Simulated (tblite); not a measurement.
## Geometry relaxation of C$_{8}$H$_{14}$OSi (part 1 of 2)

System: C$_{8}$H$_{14}$OSi.
Method: GFN2-xTB geometry optimisation, gas phase (tblite 0.8.0).

It belongs to a series of runs on one base structure; here: H on C replaced by propynyl.

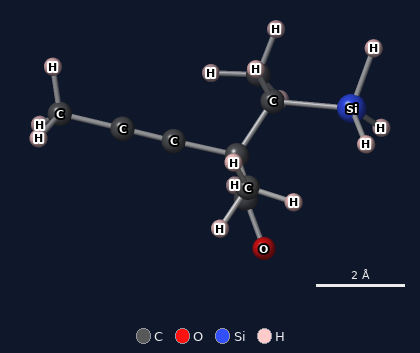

Fig. 1: The starting structure (ball-and-stick view, seen at a tilt).

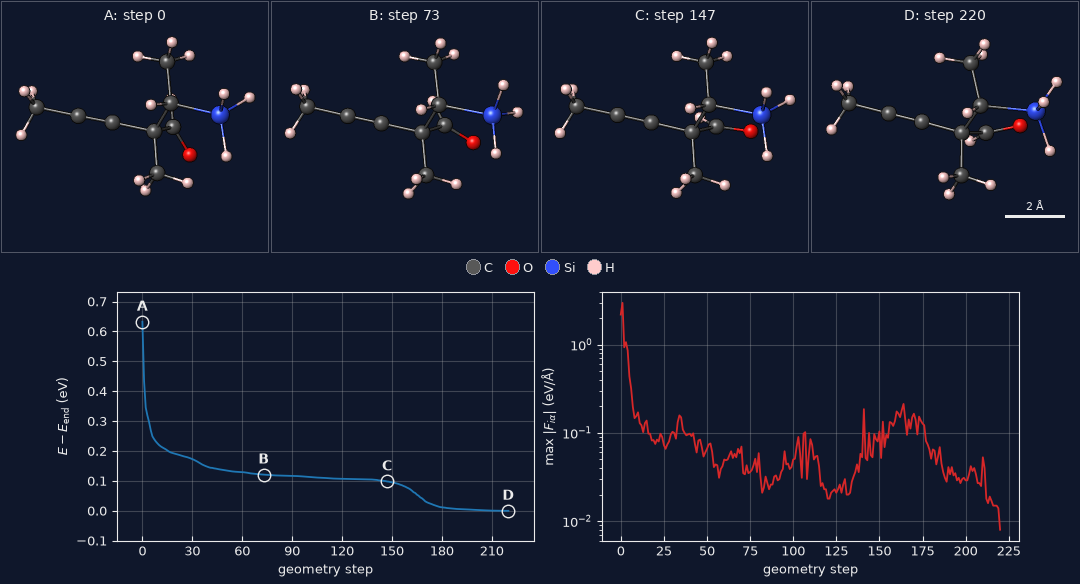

Fig. 2: Frames of the relaxation (ball-and-stick view, seen at a tilt) above the curves, on which the letters mark them (steps are counted from 0).

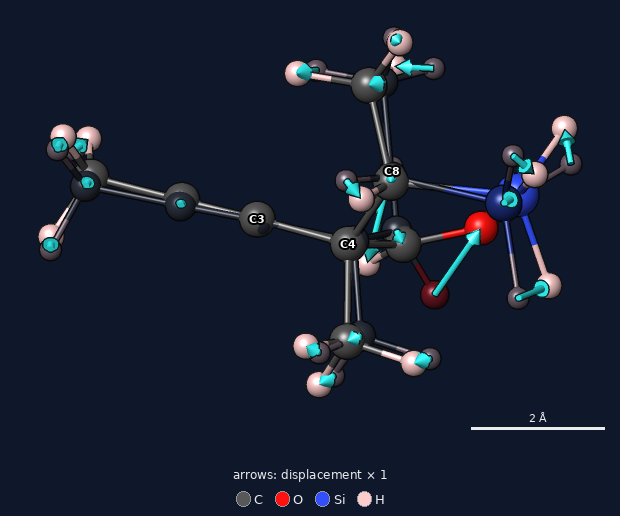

Fig. 3: Start (faint) and end (solid) with the displacements as teal arrows, at true length (ball-and-stick view, seen at a tilt). The two geometries are laid on each other by the best rigid fit. H17 moves most after the best rigid fit: 1.52 Å. By element the largest moves are H 1.52 Å, O 1.38 Å, Si 0.48 Å, C 0.39 Å. Among the contacts that change: C8–Si10 1.846 → 1.921 Å, C4–C5 1.479 → 1.543 Å, C5–H14 1.134 → 1.089 Å, C4–C8 1.494 → 1.536 Å. Among the angles that change: C3–C4–C6 104.0° → 109.5°, C5–C4–C8 116.3° → 111.4°, C9–C8–Si10 113.3° → 108.7°. The energy falls by 0.632 eV in 220 geometry steps. Largest force component: 2.2 eV/Å at the start, 0.008 eV/Å at the end. (Atoms are counted from 1 in the order of the input.)

The input that produced these results follows, with the program's output.

Input:
```
{"job": {"kind": "relax", "xc": "GFN2-xTB", "basis": "xTB"}, "charge": 0, "multiplicity": 1}
C      3.705200     1.141500     0.326000
C      2.365400     0.582900     0.056000
C      1.274800     0.113700    -0.145100
C     -0.084100    -0.416700    -0.433600
C     -0.216200    -0.544700    -1.901300
C     -0.047200    -1.831200     0.109300
O     -0.239500    -2.790700    -0.643800
C     -1.120000     0.412200     0.254200
C     -0.879600     0.395500     1.763800
Si    -2.872200     0.062100    -0.210500
H      4.231000     0.581600     1.091500
H      3.639700     2.220200     0.600300
H      4.268900     1.104200    -0.610900
H      0.591000    -1.255700    -2.258700
H     -1.182700    -0.991900    -2.213000
H     -0.039100     0.409500    -2.405500
H      0.164100    -1.966600     1.164300
H     -0.914200     1.463500    -0.068100
H     -1.484100     1.237600     2.178800
H      0.180000     0.556400     2.000100
H     -1.226000    -0.556100     2.209900
H     -3.646200     1.287000     0.138300
H     -3.412400    -1.005300     0.650300
H     -3.068300    -0.189400    -1.644900
```

The first line tells a small driver script what to run in tblite; the rest is the geometry in Å.

Run as:
```bash
OMP_NUM_THREADS=1 python <driver script> task.json out
```

Log:
```
step      E/eV     max force
  0    -815.37438    2.825
  1    -815.57242    3.451
  2    -815.66127    0.966
  3    -815.68774    1.152
  4    -815.70953    0.902
  5    -815.73670    0.448
  6    -815.75739    0.382
  7    -815.76653    0.269
  8    -815.77434    0.197
  9    -815.78077    0.161
 10    -815.78657    0.172
 11    -815.79105    0.131
 12    -815.79456    0.132
 13    -815.79758    0.142
 14    -815.80090    0.158
 15    -815.80479    0.164
 16    -815.80858    0.115
 17    -815.81140    0.107
 18    -815.81329    0.100
 19    -815.81483    0.094
 20    -815.81635    0.081
 21    -815.81790    0.091
 22    -815.81953    0.091
 23    -815.82132    0.112
 24    -815.82313    0.105
 25    -815.82468    0.076
 26    -815.82600    0.070
 27    -815.82741    0.088
 28    -815.82920    0.102
 29    -815.83138    0.100
 30    -815.83372    0.104
 31    -815.83617    0.101
 32    -815.83886    0.102
 33    -815.84193    0.135
 34    -815.84532    0.162
 35    -815.84878    0.155
 36    -815.85201    0.110
 37    -815.85470    0.105
 38    -815.85698    0.120
 39    -815.85916    0.113
 40    -815.86120    0.099
 41    -815.86274    0.113
 42    -815.86306    0.155
 43    -815.86454    0.090
 44    -815.86536    0.076
 45    -815.86664    0.096
 46    -815.86767    0.087
 47    -815.86861    0.070
 48    -815.86937    0.061
 49    -815.87029    0.061
 50    -815.87143    0.066
 51    -815.87259    0.080
 52    -815.87348    0.077
 53    -815.87420    0.065
 54    -815.87489    0.053
 55    -815.87551    0.048
 56    -815.87597    0.054
 57    -815.87630    0.037
 58    -815.87662    0.043
 59    -815.87698    0.044
 60    -815.87736    0.056
 61    -815.87778    0.068
 62    -815.87838    0.068
 63    -815.87929    0.065
 64    -815.88043    0.072
 65    -815.88141    0.055
 66    -815.88205    0.060
 67    -815.88256    0.054
 68    -815.88315    0.087
 69    -815.88381    0.061
 70    -815.88431    0.077
 71    -815.88466    0.036
 72    -815.88496    0.035
 73    -815.88549    0.044
 74    -815.88601    0.051
 75    -815.88645    0.051
 76    -815.88682    0.049
 77    -815.88726    0.052
 78    -815.88773    0.058
 79    -815.88807    0.049
 80    -815.88828    0.072
 81    -815.88842    0.038
 82    -815.88860    0.025
 83    -815.88876    0.029
 84    -815.88894    0.040
 85    -815.88908    0.035
 86    -815.88921    0.025
 87    -815.88937    0.026
 88    -815.88954    0.027
 89    -815.88972    0.035
 90    -815.88988    0.034
 91    -815.89005    0.029
 92    -815.89023    0.031
 93    -815.89044    0.043
 94    -815.89071    0.052
 95    -815.89105    0.086
 96    -815.89149    0.048
 97    -815.89197    0.059
 98    -815.89254    0.050
 99    -815.89298    0.042
100    -815.89352    0.051
101    -815.89405    0.063
102    -815.89441    0.071
103    -815.89473    0.110
104    -815.89505    0.070
105    -815.89545    0.037
106    -815.89566    0.104
107    -815.89591    0.121
108    -815.89617    0.035
109    -815.89654    0.066
110    -815.89684    0.092
111    -815.89729    0.083
112    -815.89768    0.055
113    -815.89796    0.060
114    -815.89827    0.062
115    -815.89875    0.043
116    -815.89901    0.029
117    -815.89919    0.027
118    -815.89933    0.023
119    -815.89946    0.028
120    -815.89958    0.027
121    -815.89966    0.023
122    -815.89973    0.025
123    -815.89982    0.026
124    -815.89994    0.028
125    -815.90009    0.032
126    -815.90024    0.026
127    -815.90036    0.037
128    -815.90046    0.028
129    -815.90057    0.028
130    -815.90070    0.032
131    -815.90081    0.022
132    -815.90090    0.025
133    -815.90098    0.029
134    -815.90108    0.035
135    -815.90121    0.047
136    -815.90138    0.050
137    -815.90160    0.059
138    -815.90195    0.051
139    -815.90249    0.078
140    -815.90326    0.057
141    -815.90345    0.221
142    -815.90465    0.057
143    -815.90524    0.056
144    -815.90587    0.118
145    -815.90650    0.076
146    -815.90707    0.076
147    -815.90839    0.101
148    -815.90901    0.089
149    -815.91018    0.083
150    -815.91136    0.107
151    -815.91258    0.064
152    -815.91379    0.160
153    -815.91532    0.087
154    -815.91697    0.109
155    -815.91930    0.111
156    -815.92105    0.158
157    -815.92370    0.160
158    -815.92583    0.121
159    -815.92888    0.157
160    -815.93144    0.233
161    -815.93479    0.170
162    -815.93923    0.213
163    -815.94443    0.209
164    -815.94706    0.242
165    -815.95259    0.186
166    -815.95615    0.104
167    -815.96159    0.154
168    -815.96465    0.146
169    -815.96936    0.190
170    -815.97487    0.186
171    -815.97798    0.195
172    -815.98042    0.105
173    -815.98231    0.176
174    -815.98448    0.166
175    -815.98683    0.143
176    -815.98876    0.149
177    -815.99039    0.107
178    -815.99252    0.099
179    -815.99412    0.083
180    -815.99500    0.060
181    -815.99561    0.079
182    -815.99619    0.070
183    -815.99726    0.047
184    -815.99783    0.060
185    -815.99867    0.075
186    -815.99930    0.056
187    -815.99980    0.043
188    -816.00015    0.041
189    -816.00045    0.038
190    -816.00067    0.045
191    -816.00086    0.037
192    -816.00105    0.044
193    -816.00129    0.036
194    -816.00157    0.043
195    -816.00189    0.035
196    -816.00224    0.036
197    -816.00263    0.037
198    -816.00298    0.043
199    -816.00325    0.041
200    -816.00346    0.039
201    -816.00367    0.041
202    -816.00390    0.042
203    -816.00415    0.047
204    -816.00443    0.044
205    -816.00473    0.045
206    -816.00506    0.035
207    -816.00537    0.035
208    -816.00562    0.031
209    -816.00577    0.035
210    -816.00593    0.063
211    -816.00606    0.043
212    -816.00617    0.024
213    -816.00626    0.021
214    -816.00633    0.019
215    -816.00642    0.018
216    -816.00651    0.019
217    -816.00658    0.018
218    -816.00663    0.015
219    -816.00666    0.015
220    -816.00669    0.009
```

Trajectory as extended XYZ (Å, eV, eV/Å), 9 of the 221 frames kept, from step=0 to step=220:
```
24
Properties=species:S:1:pos:R:3:forces:R:3 step=0 energy=-815.37438
C     3.7052    1.1415    0.3260   -0.7850   0.4950  -0.6420
C     2.3654    0.5829    0.0560    0.3390   0.1320   0.3190
C     1.2748    0.1137   -0.1451    0.0420   0.1120   0.0770
C    -0.0841   -0.4167   -0.4336    1.6820  -0.7940   0.7850
C    -0.2162   -0.5447   -1.9013    0.5230  -0.6850  -2.1920
C    -0.0472   -1.8312    0.1093   -0.6800  -1.8140  -2.0560
O    -0.2395   -2.7907   -0.6438    0.4470   1.4460   1.8840
C    -1.1200    0.4122    0.2542    0.9760   1.4790   0.4900
C    -0.8796    0.3955    1.7638   -0.8130   0.4280   0.4330
Si   -2.8722    0.0621   -0.2105   -1.8200  -0.0160  -0.0060
H     4.2310    0.5816    1.0915   -0.1030  -0.0140   0.0680
H     3.6397    2.2202    0.6003   -0.1100  -0.7930   0.0240
H     4.2689    1.1042   -0.6109    0.0560  -0.1140   0.1300
H     0.5910   -1.2557   -2.2587   -0.8390   0.7470   0.1990
H    -1.1827   -0.9919   -2.2130    0.7000   0.3820   0.1930
H    -0.0391    0.4095   -2.4055   -0.2670  -0.1140   0.0310
H     0.1641   -1.9666    1.1643    0.1270  -0.0750   0.3180
H    -0.9142    1.4635   -0.0681   -0.0730  -0.4000   0.0870
H    -1.4841    1.2376    2.1788    0.5230  -0.7300   0.0630
H     0.1800    0.5564    2.0001   -0.3610  -0.0410  -0.0140
H    -1.2260   -0.5561    2.2099    0.1920   0.6180  -0.1000
H    -3.6462    1.2870    0.1383    0.1940  -0.2720  -0.1120
H    -3.4124   -1.0053    0.6503    0.1180  -0.0040  -0.2220
H    -3.0683   -0.1894   -1.6449   -0.0670   0.0240   0.2430
24
Properties=species:S:1:pos:R:3:forces:R:3 step=28 energy=-815.82920
C     3.6835    1.1156    0.3087   -0.0180   0.0040   0.0010
C     2.3933    0.5055    0.0648    0.0340   0.0380   0.0150
C     1.3103    0.0281   -0.1275    0.0510   0.0280  -0.0140
C    -0.0158   -0.4946   -0.4458    0.0470   0.0440   0.0590
C    -0.1640   -0.5109   -1.9690    0.0230  -0.0190   0.0040
C    -0.0655   -1.8940    0.1280   -0.0800   0.0630  -0.0110
O    -0.3483   -2.8843   -0.4847   -0.0210  -0.0440  -0.0190
C    -1.0737    0.4244    0.2184    0.0240   0.0350  -0.0170
C    -0.9150    0.4748    1.7380    0.0020   0.0180   0.0220
Si   -2.9035    0.0425   -0.1823    0.0110  -0.0110   0.0040
H     4.2104    0.5805    1.1000   -0.0170   0.0230  -0.0380
H     3.5428    2.1549    0.6133    0.0410  -0.0620  -0.0120
H     4.2862    1.0910   -0.6014   -0.0410  -0.0080   0.0670
H     0.6643   -1.0552   -2.4170    0.0120  -0.0500   0.0090
H    -1.0905   -0.9983   -2.2561    0.0210  -0.0210  -0.0140
H    -0.1481    0.5064   -2.3541   -0.0640  -0.0030   0.0010
H     0.2155   -1.9435    1.1996    0.0010   0.0010  -0.0700
H    -0.8497    1.4310   -0.1584   -0.0020  -0.0120  -0.0160
H    -1.5078    1.2881    2.1490   -0.0170   0.0530  -0.0150
H     0.1241    0.6410    2.0118    0.0780   0.0120   0.0420
H    -1.2571   -0.4442    2.2065    0.0180  -0.0460   0.0230
H    -3.6313    1.2252    0.2810   -0.0720   0.0030   0.0130
H    -3.3075   -1.1285    0.5931   -0.0170  -0.0490  -0.0480
H    -3.1642   -0.1359   -1.6081   -0.0130   0.0010   0.0140
```

Cost: the GFN2-xTB geometry optimisation behind this (24 atoms in its input) took 2.3 s of wall time on one thread of Arm Neoverse V1, with a peak memory of 0.18 GiB. The host was shared, so the time is rough.
